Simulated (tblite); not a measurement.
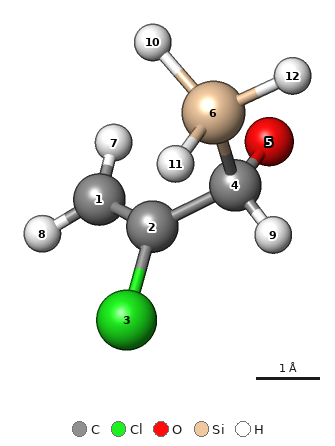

Figure 1. The input geometry (ball-and-stick view, seen at a tilt; atoms are numbered from 1 in the order of the input). Bond lengths as drawn: C–C 1.36 to 1.54 Å, C–Cl 1.73 Å, C–H 1.08 to 1.09 Å, C–O 1.34 Å, C–Si 1.98 Å and H–Si 1.49 to 1.50 Å.

**Geometry relaxation, with input and output: C3H6ClOSi**

- system: C3H6ClOSi, multiplicity 2
- method: GFN2-xTB geometry optimisation, gas phase (tblite 0.8.0)

It belongs to a series of runs on one base structure; here: H added to acyl C.

Input file:
```
{"job": {"kind": "relax", "xc": "GFN2-xTB", "basis": "xTB"}, "charge": 0, "multiplicity": 2}
C      1.855500     0.729800     0.511100
C      0.876000     0.587100    -0.420000
Cl     0.587300     1.931200    -1.476300
C      0.024000    -0.662800    -0.685800
O      0.694800    -1.768000    -0.324400
Si    -1.692900    -0.499700     0.294000
H      2.088000    -0.087500     1.172800
H      2.420100     1.652700     0.612300
H     -0.322400    -0.593200    -1.715900
H     -1.508200    -0.403600     1.781100
H     -2.397200     0.742600    -0.136000
H     -2.623700    -1.629200    -0.006800
```

The first line tells a small driver script what to run in tblite; the rest is the geometry in Å.

Run on 1 CPU thread, shared host.

Run as:
```bash
OMP_NUM_THREADS=1 python <driver script> task.json out
```

Output:
```
step      E/eV     max force
  0    -536.57106    3.138
  1    -536.77799    1.426
  2    -536.85732    1.097
  3    -536.90023    0.489
  4    -536.91563    0.407
  5    -536.94148    0.430
  6    -536.96109    0.581
  7    -536.98694    0.581
  8    -537.00761    0.491
  9    -537.03313    0.366
 10    -537.05405    0.463
 11    -537.07340    0.426
 12    -537.08957    0.325
 13    -537.10336    0.338
 14    -537.12612    0.566
 15    -537.16311    0.846
 16    -537.21062    1.083
 17    -537.26755    1.201
 18    -537.36219    2.123
 19    -537.51698    1.177
 20    -537.61525    1.458
 21    -537.49325    2.136
 22    -537.76317    1.043
 23    -537.84118    1.138
 24    -537.93737    1.163
 25    -538.04038    1.070
 26    -538.10053    0.744
 27    -538.19888    0.680
 28    -538.25374    1.270
 29    -538.31854    0.986
 30    -538.40968    0.672
 31    -538.45192    0.628
 32    -538.50663    0.574
 33    -538.53625    0.617
 34    -538.56041    0.393
 35    -538.56906    0.257
 36    -538.57710    0.279
 37    -538.58677    0.380
 38    -538.60228    0.474
 39    -538.62216    0.478
 40    -538.64656    0.382
 41    -538.67291    0.392
 42    -538.69742    0.406
 43    -538.71739    0.359
 44    -538.73526    0.336
 45    -538.75754    0.472
 46    -538.78600    0.508
 47    -538.81636    0.594
 48    -538.83574    0.427
 49    -538.85914    0.416
 50    -538.87326    0.302
 51    -538.88395    0.601
 52    -538.89101    0.245
 53    -538.89900    0.232
 54    -538.91122    0.254
 55    -538.91482    0.375
 56    -538.91882    0.184
 57    -538.92137    0.166
 58    -538.92450    0.139
 59    -538.92846    0.134
 60    -538.93110    0.127
 61    -538.93349    0.116
 62    -538.93526    0.120
 63    -538.93690    0.101
 64    -538.93828    0.119
 65    -538.93991    0.107
 66    -538.94196    0.105
 67    -538.94396    0.116
 68    -538.94514    0.090
 69    -538.94629    0.092
 70    -538.94813    0.079
 71    -538.95062    0.158
 72    -538.95332    0.196
 73    -538.95590    0.191
 74    -538.95810    0.117
 75    -538.96038    0.109
 76    -538.96249    0.125
 77    -538.96454    0.156
 78    -538.96656    0.142
 79    -538.96847    0.125
 80    -538.96979    0.090
 81    -538.97060    0.084
 82    -538.97122    0.079
 83    -538.97197    0.067
 84    -538.97280    0.059
 85    -538.97344    0.061
 86    -538.97380    0.047
 87    -538.97402    0.043
 88    -538.97427    0.048
 89    -538.97463    0.066
 90    -538.97505    0.061
 91    -538.97538    0.041
 92    -538.97558    0.040
 93    -538.97572    0.039
 94    -538.97592    0.053
 95    -538.97622    0.059
 96    -538.97664    0.048
 97    -538.97706    0.040
 98    -538.97734    0.034
 99    -538.97750    0.035
100    -538.97765    0.032
101    -538.97785    0.036
102    -538.97821    0.048
103    -538.97883    0.079
104    -538.97977    0.104
105    -538.98080    0.091
106    -538.98158    0.069
107    -538.98205    0.066
108    -538.98257    0.062
109    -538.98357    0.105
110    -538.98541    0.182
111    -538.98656    0.247
112    -538.99158    0.158
113    -538.99602    0.200
114    -538.99845    0.127
115    -538.99999    0.148
116    -539.00190    0.148
117    -539.00452    0.119
118    -539.00777    0.224
119    -539.00903    0.251
120    -539.01160    0.110
121    -539.01305    0.094
122    -539.01427    0.094
123    -539.01639    0.163
124    -539.01758    0.163
125    -539.01890    0.116
126    -539.02019    0.069
127    -539.02059    0.051
128    -539.02101    0.044
129    -539.02130    0.036
130    -539.02154    0.026
131    -539.02164    0.017
132    -539.02169    0.016
133    -539.02173    0.014
134    -539.02178    0.019
135    -539.02184    0.018
136    -539.02190    0.013
137    -539.02192    0.012
138    -539.02194    0.014
139    -539.02196    0.012
140    -539.02198    0.011
141    -539.02199    0.009
```

Trajectory as extended XYZ (Å, eV, eV/Å), 9 of the 142 frames kept, from step=0 to step=141:
```
12
Properties=species:S:1:pos:R:3:forces:R:3 step=0 energy=-536.57106
C     1.8555    0.7298    0.5111   -1.2200  -0.2010  -0.9590
C     0.8760    0.5871   -0.4200    0.6630   0.1810   1.1510
Cl    0.5873    1.9312   -1.4763   -0.2520  -0.0990  -0.0460
C     0.0240   -0.6628   -0.6858    2.9360  -0.5420   0.9670
O     0.6948   -1.7680   -0.3244   -1.9640   1.5150  -0.5810
Si   -1.6929   -0.4997    0.2940   -0.9840   0.0340   0.8520
H     2.0880   -0.0875    1.1728   -0.0630   0.0370  -0.0630
H     2.4201    1.6527    0.6123   -0.1760  -0.3910  -0.1340
H    -0.3224   -0.5932   -1.7159   -0.2390  -0.3880  -0.3850
H    -1.5082   -0.4036    1.7811    0.2160  -0.1150  -0.7020
H    -2.3972    0.7426   -0.1360    0.4720  -0.2930  -0.0600
H    -2.6237   -1.6292   -0.0068    0.6110   0.2620  -0.0390
12
Properties=species:S:1:pos:R:3:forces:R:3 step=18 energy=-537.36219
C     1.7613    0.6988    0.5545    0.5900  -0.0220   0.2370
C     0.8365    0.6299   -0.4082    0.1640   0.7130  -1.6420
Cl    0.4649    2.0368   -1.4838    0.4000  -0.7220   0.6670
C     0.2330   -0.5457   -0.8243   -1.3070  -0.4380  -1.6150
O    -0.0228   -1.4974    0.0727   -0.6110  -0.1520   0.2300
Si   -1.5137   -0.6530    0.3567   -1.0500  -0.2600   0.4340
H     2.0463   -0.2139    1.0954   -0.1840   0.7780  -0.2950
H     2.3190    1.6116    0.6105    0.1120   0.0140   0.6310
H    -0.2145   -0.7395   -1.8486    0.8490   0.6130   1.0830
H    -1.2189   -0.3417    1.7534   -0.1490  -0.0600  -0.0670
H    -2.2412    0.6960   -0.0737    0.7260  -0.9580   0.0590
H    -2.4487   -1.6826   -0.1982    0.4600   0.4950   0.2760
12
Properties=species:S:1:pos:R:3:forces:R:3 step=35 energy=-538.56906
C     1.8353    0.7634    0.4937   -0.0380   0.0360  -0.0010
C     1.0839    0.6427   -0.6225   -0.0890  -0.0020  -0.0200
Cl    0.9079    2.0118   -1.7019    0.2410   0.0450  -0.0780
C     0.3126   -0.4544   -1.0269    0.0230   0.0410   0.0950
O    -0.3000   -1.2336   -0.1134   -0.0890   0.0580  -0.1670
Si   -1.7460   -0.7922    0.5653    0.0100   0.0280   0.0330
H     2.0500   -0.1097    1.0860   -0.1230   0.0920   0.0270
H     2.2672    1.7041    0.7868    0.0380  -0.1020  -0.0570
H    -0.0161   -0.5379   -2.0579   -0.0250  -0.0580   0.1520
H    -1.5831   -0.6400    2.0012    0.1780  -0.0050   0.0690
H    -2.0969    0.4756   -0.0677   -0.1310   0.0300   0.0650
H    -2.7135   -1.8305    0.2636    0.0040  -0.1640  -0.1200
12
Properties=species:S:1:pos:R:3:forces:R:3 step=53 energy=-538.89900
C     1.6866    0.8403    0.5156    0.0960   0.0890   0.0870
C     1.2178    0.6718   -0.7505   -0.1170   0.0940   0.1290
Cl    1.8615    1.6681   -2.0252    0.0710  -0.0470   0.0050
C     0.2103   -0.1899   -1.1607   -0.0450  -0.2260   0.0280
O    -0.5252   -0.9185   -0.3253    0.0390   0.0850  -0.1690
Si   -1.8027   -0.8647    0.6853   -0.0650  -0.0220   0.0080
H     1.3656    0.2027    1.3193   -0.0890   0.0190  -0.0900
H     2.4221    1.5904    0.7335    0.0390  -0.0120   0.0200
H     0.0335   -0.3460   -2.2168   -0.1380   0.0220  -0.0040
H    -1.2832   -0.8798    2.0531   -0.0030   0.0280  -0.0600
H    -2.6568    0.3045    0.4507    0.1500  -0.0090   0.0070
H    -2.5283   -2.0796    0.3273    0.0610  -0.0200   0.0370
12
Properties=species:S:1:pos:R:3:forces:R:3 step=70 energy=-538.94813
C     1.5719    0.8717    0.5406    0.0370   0.0260  -0.0330
C     1.2098    0.6476   -0.7529    0.0580   0.0520  -0.0150
Cl    2.1871    1.3492   -2.0170    0.0020   0.0330   0.0450
C     0.1387   -0.0890   -1.2408    0.0020  -0.0440   0.0320
O    -0.6881   -0.8238   -0.5157   -0.0040  -0.0100  -0.0610
Si   -1.7354   -0.9014    0.7216   -0.0510   0.0170  -0.0570
H     0.9792    0.4858    1.3458   -0.0340  -0.0540   0.0340
H     2.4481    1.4448    0.7806   -0.0520  -0.0140  -0.0030
H    -0.0335   -0.1402   -2.3074    0.0110  -0.0380  -0.0460
H    -1.0893   -0.9027    2.0319    0.0750   0.0220   0.0080
H    -2.6415    0.2418    0.6166   -0.0160  -0.0080   0.0440
H    -2.3459   -2.1845    0.4031   -0.0280   0.0180   0.0510
12
Properties=species:S:1:pos:R:3:forces:R:3 step=88 energy=-538.97427
C     1.5006    0.8370    0.5581   -0.0160   0.0260  -0.0290
C     1.1716    0.6406   -0.7490    0.0060   0.0120   0.0090
Cl    2.1555    1.4202   -1.9596    0.0220   0.0110  -0.0020
C     0.1413   -0.1184   -1.2923    0.0050  -0.0360   0.0120
O    -0.7595   -0.8230   -0.6241    0.0140   0.0040   0.0030
Si   -1.6849   -0.8662    0.7135    0.0060   0.0170   0.0450
H     0.9299    0.3790    1.3406   -0.0180  -0.0230   0.0230
H     2.3354    1.4524    0.8362   -0.0240  -0.0120  -0.0290
H     0.0529   -0.2038   -2.3677   -0.0010   0.0070  -0.0130
H    -0.9023   -0.8474    1.9504   -0.0090  -0.0150  -0.0010
H    -2.5982    0.2755    0.6956    0.0200   0.0140   0.0060
H    -2.3411   -2.1465    0.5046   -0.0040  -0.0070  -0.0240
12
Properties=species:S:1:pos:R:3:forces:R:3 step=106 energy=-538.98158
C     1.4440    0.8540    0.5569   -0.0010  -0.0120   0.0060
C     1.1448    0.6475   -0.7557    0.0220  -0.0100   0.0030
Cl    2.0885    1.4816   -1.9641   -0.0180  -0.0030   0.0600
C     0.1670   -0.1801   -1.2949    0.0130  -0.0040  -0.0060
O    -0.7024   -0.9142   -0.6137   -0.0010   0.0430  -0.0160
Si   -1.6426   -0.8599    0.7182   -0.0340  -0.0010  -0.0140
H     0.9008    0.3304    1.3209    0.0380   0.0570  -0.0100
H     2.2321    1.5181    0.8575   -0.0280  -0.0080  -0.0310
H     0.0820   -0.2723   -2.3696   -0.0110  -0.0400  -0.0120
H    -0.8744   -0.9562    1.9599    0.0100  -0.0460   0.0090
H    -2.3902    0.3969    0.7191   -0.0070  -0.0070   0.0110
H    -2.4483   -2.0466    0.4718    0.0160   0.0320   0.0020
12
Properties=species:S:1:pos:R:3:forces:R:3 step=123 energy=-539.01639
C     1.2752    1.0112    0.5357    0.0250   0.0620  -0.0610
C     1.1316    0.6318   -0.7634   -0.0020  -0.0130   0.0050
Cl    2.3047    1.2219   -1.9057    0.0620  -0.0190  -0.0670
C     0.1642   -0.1873   -1.3337    0.0280  -0.0220  -0.0030
O    -0.8304   -0.7932   -0.7042   -0.0010   0.0170  -0.0560
Si   -1.5626   -0.9163    0.7457   -0.0390   0.0090   0.0360
H     0.5435    0.7354    1.2650   -0.0340  -0.0690   0.1440
H     2.1074    1.6125    0.8465   -0.0260   0.0350   0.0050
H     0.2100   -0.4064   -2.3933   -0.0360   0.0130   0.0190
H    -0.6610   -1.4906    1.7457    0.0130   0.0030  -0.0140
H    -2.0373    0.3943    1.1951    0.0100  -0.0080  -0.0030
H    -2.6442   -1.8140    0.3730    0.0000  -0.0070  -0.0050
12
Properties=species:S:1:pos:R:3:forces:R:3 step=141 energy=-539.02199
C     1.2638    1.0312    0.5344   -0.0020   0.0030  -0.0070
C     1.1336    0.6261   -0.7593    0.0030   0.0010   0.0080
Cl    2.3206    1.1913   -1.9060   -0.0010  -0.0010   0.0010
C     0.1696   -0.1970   -1.3299    0.0010   0.0000   0.0060
O    -0.8522   -0.7710   -0.7147   -0.0010  -0.0010   0.0010
Si   -1.5651   -0.9184    0.7441    0.0040   0.0020   0.0020
H     0.5650    0.7168    1.2858    0.0030   0.0000  -0.0010
H     2.0684    1.6759    0.8315    0.0000  -0.0020   0.0010
H     0.2189   -0.4214   -2.3874   -0.0020  -0.0010  -0.0090
H    -0.6493   -1.5347    1.7055   -0.0010   0.0000  -0.0010
H    -2.0045    0.3875    1.2378   -0.0010   0.0020   0.0000
H    -2.6677   -1.7871    0.3645   -0.0020  -0.0030  -0.0010
```

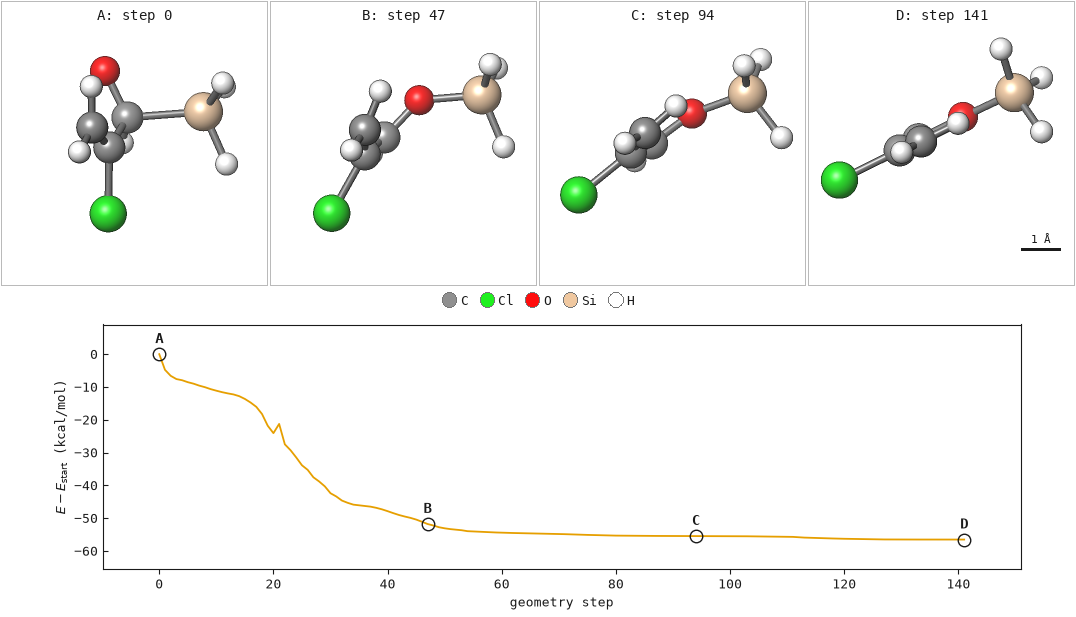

Figure 2. Frames of the relaxation (ball-and-stick view, seen at a tilt) above the curves, on which the letters mark them (steps are counted from 0).

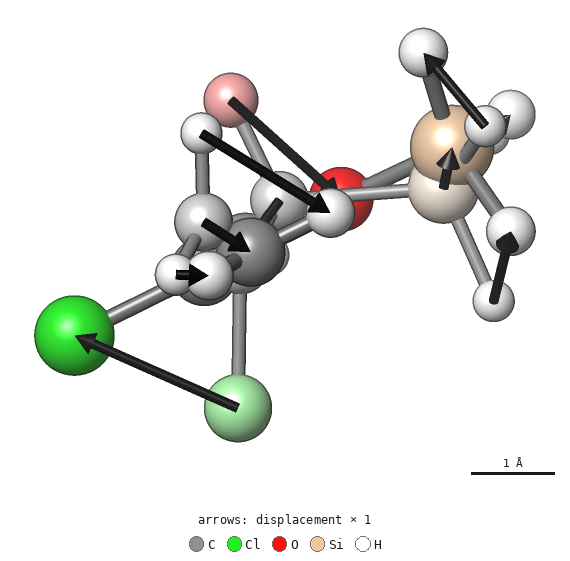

Figure 3. Start (faint) and end (solid) with the displacements as black arrows, at true length (ball-and-stick view, seen at a tilt). The two geometries are laid on each other by the best rigid fit. The energy falls by 56.5 kcal/mol in 141 geometry steps. The largest force component goes from 2.9 to 0.009 eV/Å. Cl3 moves most after the best rigid fit: 2.16 Å. Largest moves by element: Cl 2.16 Å, H 1.83 Å, O 1.83 Å, C 0.72 Å, Si 0.54 Å. Distances before and after: O5–Si6 2.773 → 1.630 Å, C4–Si6 1.984 → 2.798 Å, C2–C4 1.536 → 1.390 Å, Si6–H12 1.494 → 1.454 Å. New bonds form: O5–Si6 (2.77 → 1.63 Å). Bonds break: C4–Si6 (1.98 → 2.80 Å). Among the angles that change: C2–C4–O5 110.3° → 127.0°, C2–C4–H9 106.7° → 119.5°, H11–Si6–H12 106.1° → 113.2°. (Atoms are counted from 1 in the order of the input.)

Results in brief:

```json
{"quantity": "outcome", "value": "converged"}
{"quantity": "total energy", "value": "−539.0220 eV"}
{"quantity": "wall time", "value": "0.92 s"}
{"quantity": "peak memory", "value": "0.18 GiB"}
```

Hardware: one thread of Arm Neoverse V1. The machine was shared with other jobs.
